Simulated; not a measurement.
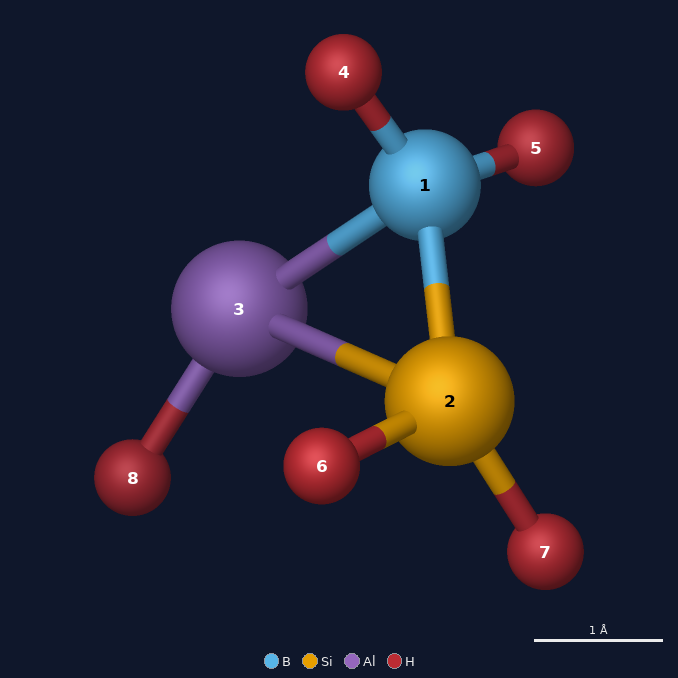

The view is orthographic, and the bar gives the scale. The species is neutral and a spin doublet. The geometry was computed by an optimisation with PBE-D4/def2-SVP. No frequency run is at hand to confirm it as a minimum.

Reconstruct the coordinates (Å) as seen: x to the right, y up, z towards the viewer, origin at the mean of the atomic positions.

```xyz
8
AlBH5Si
B    0.40   1.11  -0.02
Si   0.59  -0.59   0.92
Al  -1.06   0.14  -1.24
H   -0.24   1.99   0.53
H    1.27   1.40  -0.83
H   -0.41  -1.09   1.93
H    1.34  -1.76   0.35
H   -1.89  -1.18  -1.65
```

Cost: the calculation behind this (8 atoms in its input) took 42 s on 2 threads of Arm Neoverse V2. The host was shared, so the time is rough. The program was a development build.
